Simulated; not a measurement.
Molecular dynamics, with input and output: SiH$_{5}$F (part 1 of 5)

The run: molecular dynamics of SiH$_{5}$F. Method and program: RHF/def2-SVPD.

It belongs to a series of runs on one base structure; here: dynamics from the highest image of the converged band.

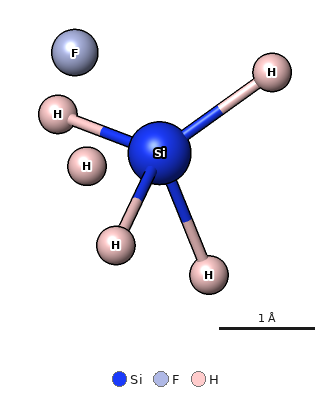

Fig. 1: The structure as given in the input (ball-and-stick view, seen at a tilt). Bond lengths as drawn: H–Si 1.47 to 1.71 Å.

**Input file**
```yaml
crystal:
  periodic: [false, false, false]
  atoms:
    - { symbol: Si, position_ang: [-0.211145, -0.001576, -0.083928] }
    - { symbol: F, position_ang: [-0.184097, 0.77628, 1.738336] }
    - { symbol: H, position_ang: [1.158732, -0.47496, 0.147846] }
    - { symbol: H, position_ang: [-0.444842, 1.349044, -0.608902] }
    - { symbol: H, position_ang: [-0.77214, -0.922469, -1.11316] }
    - { symbol: H, position_ang: [-1.438252, -0.660923, 0.91429] }
    - { symbol: H, position_ang: [-1.042556, -0.065395, 1.517017] }
basis:
  gaussian: { orbitals: def2-SVPD }
hamiltonian:
  xc: hf
md:
  timestep: 0.5
  n_steps: 200
  ensemble: nve
  temperature: 100.0
  initial_velocities: maxwell_boltzmann
  seed: 10509
```

Run on 1 thread of Intel Xeon @ 2.60GHz (Ice Lake), 24 GiB of memory available, shared host.

Run as:
```bash
dft run input.yaml --threads 1 --pin off --max-ram 2048MiB --backend cpu --events-out ev --progress --plain --runs-dir out
```

**Output**
```
Engine: dft, x86_64-unknown-linux-gnu
Functional definition: HF
  exchange = exact_x
  correlation = 0
877 factors; integrals over basis functions are off by at most 3.7e-4 eV
mean field evaluation 1: about -10638.2876 eV, gradient 2.9e1 eV
mean field evaluation 2: about -10638.2877 eV, gradient 2.9e1 eV
mean field evaluation 4: about -10640.1808 eV, gradient 2.2e0 eV
mean field evaluation 8: about -10640.2052 eV, gradient 1.5e-3 eV
mean field -10640.20516433 eV, -391.0203275991 hartree, gradient 5.6e-6 eV, S^2 0.000000; 0 other end points of the search recorded, 0 dependent functions left out
the calculation of the forces begins
reference -10640.20516433 eV, -391.0203275991 hartree; 14, 14 occupied and 73, 73 virtual orbitals, 877 factors
md step     0: t =     0.00 fs  T =   100.0 K  F+E_penalty+E_count = -10640.20516433 eV  E_kin = 0.064630 eV  conserved = -10640.14053433 eV  (28 SCF iters)
these checks for a lower state are left out or cut short: starts, cluster_reference, orbital_swaps, neighbouring_geometries, increment
877 factors; integrals over basis functions are off by at most 3.7e-4 eV
mean field -10640.20349588 eV, -391.0202662845 hartree, gradient 1.0e-5 eV, S^2 0.000000; 0 other end points of the search recorded, 0 dependent functions left out
the calculation of the forces begins
reference -10640.20349588 eV, -391.0202662845 hartree; 14, 14 occupied and 73, 73 virtual orbitals, 877 factors
md step     1: t =     0.50 fs  T =    97.4 K  F+E_penalty+E_count = -10640.20349588 eV  E_kin = 0.062977 eV  conserved = -10640.14051880 eV  (21 SCF iters)
[... from here on the SCF iterations and repeated set-up lines of each step are left out, up to the last step ...]
md step     2: t =     1.00 fs  T =    90.2 K  F+E_penalty+E_count = -10640.19875694 eV  E_kin = 0.058288 eV  conserved = -10640.14046942 eV  (21 SCF iters)
md step     3: t =     1.50 fs  T =    79.4 K  F+E_penalty+E_count = -10640.19173873 eV  E_kin = 0.051344 eV  conserved = -10640.14039500 eV  (20 SCF iters)
md step     4: t =     2.00 fs  T =    67.0 K  F+E_penalty+E_count = -10640.18362991 eV  E_kin = 0.043321 eV  conserved = -10640.14030871 eV  (20 SCF iters)
md step     5: t =     2.50 fs  T =    55.0 K  F+E_penalty+E_count = -10640.17579795 eV  E_kin = 0.035570 eV  conserved = -10640.14022793 eV  (21 SCF iters)
md step     6: t =     3.00 fs  T =    45.4 K  F+E_penalty+E_count = -10640.16952072 eV  E_kin = 0.029352 eV  conserved = -10640.14016874 eV  (22 SCF iters)
md step     7: t =     3.50 fs  T =    39.6 K  F+E_penalty+E_count = -10640.16573560 eV  E_kin = 0.025594 eV  conserved = -10640.14014200 eV  (21 SCF iters)
md step     8: t =     4.00 fs  T =    38.2 K  F+E_penalty+E_count = -10640.16486858 eV  E_kin = 0.024718 eV  conserved = -10640.14015048 eV  (21 SCF iters)
md step     9: t =     4.50 fs  T =    41.2 K  F+E_penalty+E_count = -10640.16678806 eV  E_kin = 0.026600 eV  conserved = -10640.14018850 eV  (21 SCF iters)
md step    10: t =     5.00 fs  T =    47.4 K  F+E_penalty+E_count = -10640.17088945 eV  E_kin = 0.030645 eV  conserved = -10640.14024413 eV  (20 SCF iters)
md step    11: t =     5.50 fs  T =    55.7 K  F+E_penalty+E_count = -10640.17627823 eV  E_kin = 0.035976 eV  conserved = -10640.14030271 eV  (21 SCF iters)
md step    12: t =     6.00 fs  T =    64.4 K  F+E_penalty+E_count = -10640.18199880 eV  E_kin = 0.041649 eV  conserved = -10640.14035022 eV  (22 SCF iters)
md step    13: t =     6.50 fs  T =    72.5 K  F+E_penalty+E_count = -10640.18725744 eV  E_kin = 0.046882 eV  conserved = -10640.14037497 eV  (22 SCF iters)
md step    14: t =     7.00 fs  T =    79.3 K  F+E_penalty+E_count = -10640.19160697 eV  E_kin = 0.051237 eV  conserved = -10640.14036990 eV  (22 SCF iters)
md step    15: t =     7.50 fs  T =    84.7 K  F+E_penalty+E_count = -10640.19507168 eV  E_kin = 0.054740 eV  conserved = -10640.14033138 eV  (21 SCF iters)
md step    16: t =     8.00 fs  T =    89.7 K  F+E_penalty+E_count = -10640.19821201 eV  E_kin = 0.057952 eV  conserved = -10640.14025956 eV  (21 SCF iters)
md step    17: t =     8.50 fs  T =    95.9 K  F+E_penalty+E_count = -10640.20212682 eV  E_kin = 0.061968 eV  conserved = -10640.14015869 eV  (21 SCF iters)
md step    18: t =     9.00 fs  T =   105.8 K  F+E_penalty+E_count = -10640.20839203 eV  E_kin = 0.068354 eV  conserved = -10640.14003763 eV  (21 SCF iters)
md step    19: t =     9.50 fs  T =   122.3 K  F+E_penalty+E_count = -10640.21893093 eV  E_kin = 0.079020 eV  conserved = -10640.13991087 eV  (20 SCF iters)
md step    20: t =    10.00 fs  T =   148.5 K  F+E_penalty+E_count = -10640.23580266 eV  E_kin = 0.096002 eV  conserved = -10640.13980082 eV  (21 SCF iters)
md step    21: t =    10.50 fs  T =   187.4 K  F+E_penalty+E_count = -10640.26087901 eV  E_kin = 0.121137 eV  conserved = -10640.13974195 eV  (21 SCF iters)
md step    22: t =    11.00 fs  T =   240.7 K  F+E_penalty+E_count = -10640.29535692 eV  E_kin = 0.155572 eV  conserved = -10640.13978489 eV  (20 SCF iters)
md step    23: t =    11.50 fs  T =   308.0 K  F+E_penalty+E_count = -10640.33905790 eV  E_kin = 0.199064 eV  conserved = -10640.13999410 eV  (20 SCF iters)
md step    24: t =    12.00 fs  T =   385.5 K  F+E_penalty+E_count = -10640.38957599 eV  E_kin = 0.249155 eV  conserved = -10640.14042077 eV  (21 SCF iters)
md step    25: t =    12.50 fs  T =   465.2 K  F+E_penalty+E_count = -10640.44171077 eV  E_kin = 0.300686 eV  conserved = -10640.14102506 eV  (21 SCF iters)
md step    26: t =    13.00 fs  T =   536.5 K  F+E_penalty+E_count = -10640.48832048 eV  E_kin = 0.346764 eV  conserved = -10640.14155618 eV  (27 SCF iters)
md step    27: t =    13.50 fs  T =   592.0 K  F+E_penalty+E_count = -10640.52415212 eV  E_kin = 0.382615 eV  conserved = -10640.14153745 eV  (21 SCF iters)
md step    28: t =    14.00 fs  T =   637.1 K  F+E_penalty+E_count = -10640.55238096 eV  E_kin = 0.411733 eV  conserved = -10640.14064832 eV  (20 SCF iters)
md step    29: t =    14.50 fs  T =   694.1 K  F+E_penalty+E_count = -10640.58803213 eV  E_kin = 0.448598 eV  conserved = -10640.13943390 eV  (20 SCF iters)
md step    30: t =    15.00 fs  T =   788.9 K  F+E_penalty+E_count = -10640.64912078 eV  E_kin = 0.509891 eV  conserved = -10640.13923008 eV  (20 SCF iters)
md step    31: t =    15.50 fs  T =   924.4 K  F+E_penalty+E_count = -10640.73808471 eV  E_kin = 0.597462 eV  conserved = -10640.14062288 eV  (20 SCF iters)
md step    32: t =    16.00 fs  T =  1070.5 K  F+E_penalty+E_count = -10640.83441785 eV  E_kin = 0.691893 eV  conserved = -10640.14252497 eV  (20 SCF iters)
md step    33: t =    16.50 fs  T =  1186.2 K  F+E_penalty+E_count = -10640.91012646 eV  E_kin = 0.766632 eV  conserved = -10640.14349489 eV  (20 SCF iters)
md step    34: t =    17.00 fs  T =  1249.3 K  F+E_penalty+E_count = -10640.95055322 eV  E_kin = 0.807407 eV  conserved = -10640.14314580 eV  (20 SCF iters)
md step    35: t =    17.50 fs  T =  1267.1 K  F+E_penalty+E_count = -10640.96088629 eV  E_kin = 0.818895 eV  conserved = -10640.14199148 eV  (20 SCF iters)
md step    36: t =    18.00 fs  T =  1266.4 K  F+E_penalty+E_count = -10640.95917805 eV  E_kin = 0.818483 eV  conserved = -10640.14069547 eV  (20 SCF iters)
md step    37: t =    18.50 fs  T =  1278.8 K  F+E_penalty+E_count = -10640.96619064 eV  E_kin = 0.826478 eV  conserved = -10640.13971235 eV  (20 SCF iters)
md step    38: t =    19.00 fs  T =  1328.5 K  F+E_penalty+E_count = -10640.99792286 eV  E_kin = 0.858635 eV  conserved = -10640.13928797 eV  (21 SCF iters)
md step    39: t =    19.50 fs  T =  1426.3 K  F+E_penalty+E_count = -10641.06134240 eV  E_kin = 0.921798 eV  conserved = -10640.13954478 eV  (20 SCF iters)
md step    40: t =    20.00 fs  T =  1565.6 K  F+E_penalty+E_count = -10641.15232013 eV  E_kin = 1.011830 eV  conserved = -10640.14048972 eV  (20 SCF iters)
md step    41: t =    20.50 fs  T =  1723.4 K  F+E_penalty+E_count = -10641.25573664 eV  E_kin = 1.113834 eV  conserved = -10640.14190312 eV  (20 SCF iters)
md step    42: t =    21.00 fs  T =  1866.4 K  F+E_penalty+E_count = -10641.34941289 eV  E_kin = 1.206252 eV  conserved = -10640.14316041 eV  (20 SCF iters)
md step    43: t =    21.50 fs  T =  1966.3 K  F+E_penalty+E_count = -10641.41412887 eV  E_kin = 1.270845 eV  conserved = -10640.14328409 eV  (20 SCF iters)
md step    44: t =    22.00 fs  T =  2021.1 K  F+E_penalty+E_count = -10641.44797825 eV  E_kin = 1.306231 eV  conserved = -10640.14174676 eV  (20 SCF iters)
md step    45: t =    22.50 fs  T =  2062.6 K  F+E_penalty+E_count = -10641.47277400 eV  E_kin = 1.333070 eV  conserved = -10640.13970442 eV  (20 SCF iters)
md step    46: t =    23.00 fs  T =  2131.0 K  F+E_penalty+E_count = -10641.51665930 eV  E_kin = 1.377253 eV  conserved = -10640.13940600 eV  (20 SCF iters)
md step    47: t =    23.50 fs  T =  2231.3 K  F+E_penalty+E_count = -10641.58335585 eV  E_kin = 1.442086 eV  conserved = -10640.14126990 eV  (20 SCF iters)
md step    48: t =    24.00 fs  T =  2326.1 K  F+E_penalty+E_count = -10641.64664400 eV  E_kin = 1.503389 eV  conserved = -10640.14325461 eV  (20 SCF iters)
md step    49: t =    24.50 fs  T =  2374.1 K  F+E_penalty+E_count = -10641.67806960 eV  E_kin = 1.534392 eV  conserved = -10640.14367810 eV  (20 SCF iters)
md step    50: t =    25.00 fs  T =  2365.2 K  F+E_penalty+E_count = -10641.67131384 eV  E_kin = 1.528651 eV  conserved = -10640.14266304 eV  (20 SCF iters)
md step    51: t =    25.50 fs  T =  2322.0 K  F+E_penalty+E_count = -10641.64183904 eV  E_kin = 1.500686 eV  conserved = -10640.14115292 eV  (20 SCF iters)
md step    52: t =    26.00 fs  T =  2279.9 K  F+E_penalty+E_count = -10641.61339410 eV  E_kin = 1.473500 eV  conserved = -10640.13989375 eV  (21 SCF iters)
md step    53: t =    26.50 fs  T =  2269.8 K  F+E_penalty+E_count = -10641.60623351 eV  E_kin = 1.466999 eV  conserved = -10640.13923469 eV  (27 SCF iters)
md step    54: t =    27.00 fs  T =  2308.2 K  F+E_penalty+E_count = -10641.63105628 eV  E_kin = 1.491767 eV  conserved = -10640.13928939 eV  (20 SCF iters)
md step    55: t =    27.50 fs  T =  2393.3 K  F+E_penalty+E_count = -10641.68686164 eV  E_kin = 1.546802 eV  conserved = -10640.14005932 eV  (20 SCF iters)
md step    56: t =    28.00 fs  T =  2506.0 K  F+E_penalty+E_count = -10641.76101788 eV  E_kin = 1.619617 eV  conserved = -10640.14140091 eV  (20 SCF iters)
md step    57: t =    28.50 fs  T =  2613.6 K  F+E_penalty+E_count = -10641.83204614 eV  E_kin = 1.689200 eV  conserved = -10640.14284570 eV  (20 SCF iters)
md step    58: t =    29.00 fs  T =  2683.1 K  F+E_penalty+E_count = -10641.87757779 eV  E_kin = 1.734108 eV  conserved = -10640.14346960 eV  (20 SCF iters)
md step    59: t =    29.50 fs  T =  2701.8 K  F+E_penalty+E_count = -10641.88854012 eV  E_kin = 1.746176 eV  conserved = -10640.14236428 eV  (20 SCF iters)
md step    60: t =    30.00 fs  T =  2694.5 K  F+E_penalty+E_count = -10641.88145791 eV  E_kin = 1.741450 eV  conserved = -10640.14000783 eV  (20 SCF iters)
md step    61: t =    30.50 fs  T =  2709.5 K  F+E_penalty+E_count = -10641.88988791 eV  E_kin = 1.751130 eV  conserved = -10640.13875839 eV  (20 SCF iters)
md step    62: t =    31.00 fs  T =  2771.2 K  F+E_penalty+E_count = -10641.93118473 eV  E_kin = 1.791014 eV  conserved = -10640.14017053 eV  (20 SCF iters)
md step    63: t =    31.50 fs  T =  2851.6 K  F+E_penalty+E_count = -10641.98565044 eV  E_kin = 1.842995 eV  conserved = -10640.14265561 eV  (20 SCF iters)
md step    64: t =    32.00 fs  T =  2899.8 K  F+E_penalty+E_count = -10642.01794077 eV  E_kin = 1.874139 eV  conserved = -10640.14380138 eV  (20 SCF iters)
md step    65: t =    32.50 fs  T =  2890.2 K  F+E_penalty+E_count = -10642.01106529 eV  E_kin = 1.867964 eV  conserved = -10640.14310161 eV  (20 SCF iters)
md step    66: t =    33.00 fs  T =  2837.5 K  F+E_penalty+E_count = -10641.97534607 eV  E_kin = 1.833854 eV  conserved = -10640.14149222 eV  (20 SCF iters)
md step    67: t =    33.50 fs  T =  2778.5 K  F+E_penalty+E_count = -10641.93570691 eV  E_kin = 1.795745 eV  conserved = -10640.13996236 eV  (20 SCF iters)
md step    68: t =    34.00 fs  T =  2750.2 K  F+E_penalty+E_count = -10641.91648416 eV  E_kin = 1.777427 eV  conserved = -10640.13905685 eV  (21 SCF iters)
md step    69: t =    34.50 fs  T =  2774.8 K  F+E_penalty+E_count = -10641.93230419 eV  E_kin = 1.793326 eV  conserved = -10640.13897835 eV  (20 SCF iters)
md step    70: t =    35.00 fs  T =  2854.2 K  F+E_penalty+E_count = -10641.98440702 eV  E_kin = 1.844662 eV  conserved = -10640.13974545 eV  (20 SCF iters)
md step    71: t =    35.50 fs  T =  2969.4 K  F+E_penalty+E_count = -10642.06030956 eV  E_kin = 1.919101 eV  conserved = -10640.14120884 eV  (20 SCF iters)
md step    72: t =    36.00 fs  T =  3084.8 K  F+E_penalty+E_count = -10642.13658685 eV  E_kin = 1.993676 eV  conserved = -10640.14291082 eV  (20 SCF iters)
md step    73: t =    36.50 fs  T =  3160.7 K  F+E_penalty+E_count = -10642.18670562 eV  E_kin = 2.042778 eV  conserved = -10640.14392787 eV  (20 SCF iters)
md step    74: t =    37.00 fs  T =  3175.5 K  F+E_penalty+E_count = -10642.19548875 eV  E_kin = 2.052299 eV  conserved = -10640.14318977 eV  (20 SCF iters)
md step    75: t =    37.50 fs  T =  3146.2 K  F+E_penalty+E_count = -10642.17417137 eV  E_kin = 2.033394 eV  conserved = -10640.14077699 eV  (20 SCF iters)
md step    76: t =    38.00 fs  T =  3123.2 K  F+E_penalty+E_count = -10642.15740111 eV  E_kin = 2.018513 eV  conserved = -10640.13888765 eV  (20 SCF iters)
md step    77: t =    38.50 fs  T =  3144.0 K  F+E_penalty+E_count = -10642.17164318 eV  E_kin = 2.031995 eV  conserved = -10640.13964773 eV  (20 SCF iters)
md step    78: t =    39.00 fs  T =  3194.1 K  F+E_penalty+E_count = -10642.20639742 eV  E_kin = 2.064352 eV  conserved = -10640.14204503 eV  (20 SCF iters)
md step    79: t =    39.50 fs  T =  3224.8 K  F+E_penalty+E_count = -10642.22770411 eV  E_kin = 2.084206 eV  conserved = -10640.14349841 eV  (20 SCF iters)
md step    80: t =    40.00 fs  T =  3204.3 K  F+E_penalty+E_count = -10642.21403307 eV  E_kin = 2.070936 eV  conserved = -10640.14309690 eV  (27 SCF iters)
md step    81: t =    40.50 fs  T =  3139.9 K  F+E_penalty+E_count = -10642.17094570 eV  E_kin = 2.029306 eV  conserved = -10640.14164016 eV  (20 SCF iters)
md step    82: t =    41.00 fs  T =  3064.5 K  F+E_penalty+E_count = -10642.12075972 eV  E_kin = 1.980606 eV  conserved = -10640.14015346 eV  (20 SCF iters)
md step    83: t =    41.50 fs  T =  3013.9 K  F+E_penalty+E_count = -10642.08707322 eV  E_kin = 1.947860 eV  conserved = -10640.13921287 eV  (21 SCF iters)
md step    84: t =    42.00 fs  T =  3011.2 K  F+E_penalty+E_count = -10642.08515117 eV  E_kin = 1.946130 eV  conserved = -10640.13902116 eV  (20 SCF iters)
md step    85: t =    42.50 fs  T =  3061.3 K  F+E_penalty+E_count = -10642.11813030 eV  E_kin = 1.978523 eV  conserved = -10640.13960727 eV  (20 SCF iters)
md step    86: t =    43.00 fs  T =  3149.5 K  F+E_penalty+E_count = -10642.17642178 eV  E_kin = 2.035545 eV  conserved = -10640.14087674 eV  (20 SCF iters)
md step    87: t =    43.50 fs  T =  3244.8 K  F+E_penalty+E_count = -10642.23958891 eV  E_kin = 2.097111 eV  conserved = -10640.14247819 eV  (20 SCF iters)
md step    88: t =    44.00 fs  T =  3309.6 K  F+E_penalty+E_count = -10642.28256772 eV  E_kin = 2.138965 eV  conserved = -10640.14360322 eV  (20 SCF iters)
md step    89: t =    44.50 fs  T =  3319.5 K  F+E_penalty+E_count = -10642.28855603 eV  E_kin = 2.145388 eV  conserved = -10640.14316823 eV  (20 SCF iters)
md step    90: t =    45.00 fs  T =  3285.7 K  F+E_penalty+E_count = -10642.26453926 eV  E_kin = 2.123564 eV  conserved = -10640.14097535 eV  (20 SCF iters)
md step    91: t =    45.50 fs  T =  3254.5 K  F+E_penalty+E_count = -10642.24232815 eV  E_kin = 2.103400 eV  conserved = -10640.13892859 eV  (20 SCF iters)
md step    92: t =    46.00 fs  T =  3266.8 K  F+E_penalty+E_count = -10642.25070061 eV  E_kin = 2.111323 eV  conserved = -10640.13937788 eV  (20 SCF iters)
md step    93: t =    46.50 fs  T =  3313.8 K  F+E_penalty+E_count = -10642.28345444 eV  E_kin = 2.141685 eV  conserved = -10640.14176917 eV  (20 SCF iters)
md step    94: t =    47.00 fs  T =  3347.3 K  F+E_penalty+E_count = -10642.30682585 eV  E_kin = 2.163345 eV  conserved = -10640.14348089 eV  (20 SCF iters)
md step    95: t =    47.50 fs  T =  3330.3 K  F+E_penalty+E_count = -10642.29566319 eV  E_kin = 2.152392 eV  conserved = -10640.14327111 eV  (20 SCF iters)
md step    96: t =    48.00 fs  T =  3265.9 K  F+E_penalty+E_count = -10642.25258726 eV  E_kin = 2.110774 eV  conserved = -10640.14181335 eV  (20 SCF iters)
md step    97: t =    48.50 fs  T =  3186.6 K  F+E_penalty+E_count = -10642.19971526 eV  E_kin = 2.059498 eV  conserved = -10640.14021719 eV  (20 SCF iters)
md step    98: t =    49.00 fs  T =  3130.1 K  F+E_penalty+E_count = -10642.16218344 eV  E_kin = 2.023013 eV  conserved = -10640.13916994 eV  (20 SCF iters)
md step    99: t =    49.50 fs  T =  3122.4 K  F+E_penalty+E_count = -10642.15691098 eV  E_kin = 2.017984 eV  conserved = -10640.13892692 eV  (20 SCF iters)
md step   100: t =    50.00 fs  T =  3169.5 K  F+E_penalty+E_count = -10642.18794711 eV  E_kin = 2.048435 eV  conserved = -10640.13951205 eV  (20 SCF iters)
md step   101: t =    50.50 fs  T =  3257.1 K  F+E_penalty+E_count = -10642.24584680 eV  E_kin = 2.105039 eV  conserved = -10640.14080818 eV  (20 SCF iters)
md step   102: t =    51.00 fs  T =  3353.4 K  F+E_penalty+E_count = -10642.30978974 eV  E_kin = 2.167319 eV  conserved = -10640.14247093 eV  (20 SCF iters)
md step   103: t =    51.50 fs  T =  3419.3 K  F+E_penalty+E_count = -10642.35364592 eV  E_kin = 2.209906 eV  conserved = -10640.14374007 eV  (20 SCF iters)
md step   104: t =    52.00 fs  T =  3426.8 K  F+E_penalty+E_count = -10642.35825142 eV  E_kin = 2.214724 eV  conserved = -10640.14352723 eV  (20 SCF iters)
md step   105: t =    52.50 fs  T =  3382.2 K  F+E_penalty+E_count = -10642.32732324 eV  E_kin = 2.185913 eV  conserved = -10640.14141007 eV  (20 SCF iters)
md step   106: t =    53.00 fs  T =  3331.0 K  F+E_penalty+E_count = -10642.29186030 eV  E_kin = 2.152853 eV  conserved = -10640.13900761 eV  (20 SCF iters)
md step   107: t =    53.50 fs  T =  3322.0 K  F+E_penalty+E_count = -10642.28588353 eV  E_kin = 2.146995 eV  conserved = -10640.13888817 eV  (26 SCF iters)
md step   108: t =    54.00 fs  T =  3357.7 K  F+E_penalty+E_count = -10642.31118019 eV  E_kin = 2.170095 eV  conserved = -10640.14108567 eV  (20 SCF iters)
md step   109: t =    54.50 fs  T =  3394.3 K  F+E_penalty+E_count = -10642.33680124 eV  E_kin = 2.193725 eV  conserved = -10640.14307625 eV  (20 SCF iters)
md step   110: t =    55.00 fs  T =  3389.1 K  F+E_penalty+E_count = -10642.33361055 eV  E_kin = 2.190354 eV  conserved = -10640.14325660 eV  (20 SCF iters)
md step   111: t =    55.50 fs  T =  3336.3 K  F+E_penalty+E_count = -10642.29828382 eV  E_kin = 2.156233 eV  conserved = -10640.14205065 eV  (20 SCF iters)
md step   112: t =    56.00 fs  T =  3262.2 K  F+E_penalty+E_count = -10642.24889092 eV  E_kin = 2.108355 eV  conserved = -10640.14053610 eV  (21 SCF iters)
md step   113: t =    56.50 fs  T =  3202.4 K  F+E_penalty+E_count = -10642.20918012 eV  E_kin = 2.069740 eV  conserved = -10640.13944016 eV  (20 SCF iters)
md step   114: t =    57.00 fs  T =  3183.9 K  F+E_penalty+E_count = -10642.19681921 eV  E_kin = 2.057762 eV  conserved = -10640.13905741 eV  (20 SCF iters)
```

Timing: the run behind this (7 atoms in its input) took 2.9 min of wall time on one thread of Intel Xeon at 2.6 GHz (Ice Lake). The machine was shared, so the time is rough. The program was a development build.
